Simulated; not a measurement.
System: K₂CrAgF₆, space group Fm-3m, 10 atoms in the cell.

```yaml
crystal:
  lattice:
    - [0.00000, 4.28799, 4.28799]
    - [4.28799, 0.00000, 4.28799]
    - [4.28799, 4.28799, 0.00000]
  atoms:
    - { symbol: Cr, position: [0.00000, 0.00000, 0.00000] }
    - { symbol: Ag, position: [0.50000, 0.50000, 0.50000] }
    - { symbol: K, position: [0.25000, 0.25000, 0.25000] }
    - { symbol: K, position: [0.75000, 0.75000, 0.75000] }
    - { symbol: F, position: [0.77169, 0.22831, 0.22831] }
    - { symbol: F, position: [0.22831, 0.77169, 0.77169] }
    - { symbol: F, position: [0.22831, 0.77169, 0.22831] }
    - { symbol: F, position: [0.77169, 0.22831, 0.77169] }
    - { symbol: F, position: [0.22831, 0.22831, 0.77169] }
    - { symbol: F, position: [0.77169, 0.77169, 0.22831] }
```

Method: DFT with PBE, PAW plane waves, Ueff = 5.45 eV on Cr d, spin-polarised, 5×5×5 k mesh, Gaussian smearing of 0.091 eV.

Predict the main features of the density of states.

There is a gap; over the k points computed it is 2.23 eV. By projected weight, the top eV of the valence band is Ag 4d (80 %) and F 2p (15 %); the bottom eV of the conduction band is Cr 3d (70 %) and F 2p (20 %). The upper group of valence states starts about 1.0 eV under the valence-band top (which lies at −1.1 eV on this axis), with a gap beneath it; it holds about 10 electrons a cell. The two spin channels differ: the cell has a net moment of 3.0 μB, with spin up in the majority.

The structure was built from a prototype or by substitution, so it need not be a known phase. The atoms aren't at rest in this cell (largest force 0.5 eV/Å), so the relaxed material can differ.

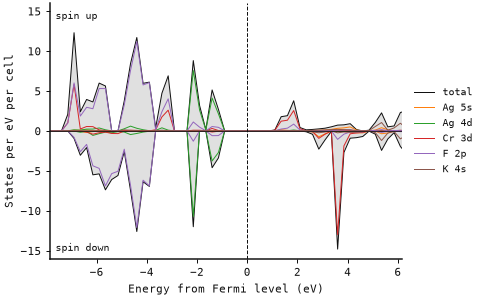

Density of states. Energies are counted from the Fermi level. The partial curves are projected on Löwdin-orthogonalised atomic shells. Spin-down states are drawn negative.

The run behind this (10 atoms in its input) needed 47 s of wall time on 2 threads (processor not recorded). The program was a development build.
